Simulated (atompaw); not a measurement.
Atompaw 4.2.0.5 input:

```
Ge 32
GGA-PBE scalarrelativistic loggrid 1500 logderivrange -3 5 201
4 4 3 0 0 0
4 1 2
0 0 0
c
c
c
v
c
c
v
c
1
2.55 1.36 2.20 1.60
y
0.7
n
y
2
n
custom polynom gramschmidtortho besselshape
bessel
2.55
2.10
2.55
2.55
```

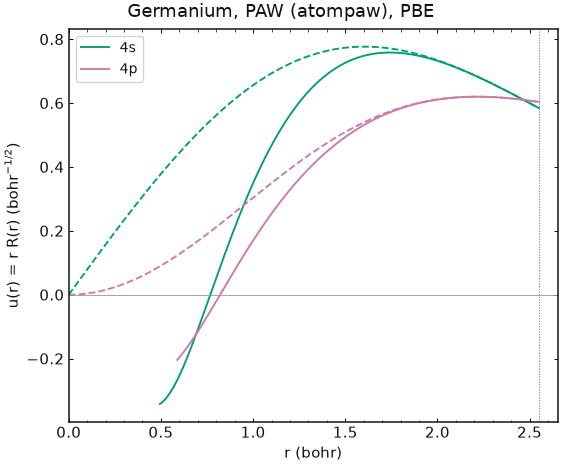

All-electron valence functions (solid) with their pseudo partners (dashed). Dotted lines mark the matching radii. The all-electron curves start outside the innermost oscillations, which aren't drawn.

Pseudo-waves: 4s has no node; 4p has no node.

* Cutoffs needed: 6 Ry or less and 8 Ry (the cutoffs, on a coarse ladder, from which the occupation-weighted sum of valence levels, in a spherical-Bessel basis at the reference potential, stays within 10 and 1 mRy of its value at 400 Ry)
* Ghost test: no ghost state below the valence levels in the s, p, d, f channels (spherical-Bessel basis up to 400 Ry, 20 bohr box)
* Lowest eigenvalue of the overlap operator: 0.6 (s channel)
* Overlap eigenvalues printed by atompaw (projector basis): 0.0785, 0.187, 0.999, 5.76
* Share of each valence orbital outside the PAW sphere: 4s 25 %, 4p 54 %

The atompaw run behind this needed 5.5 s (wall time) on one thread (processor not recorded).
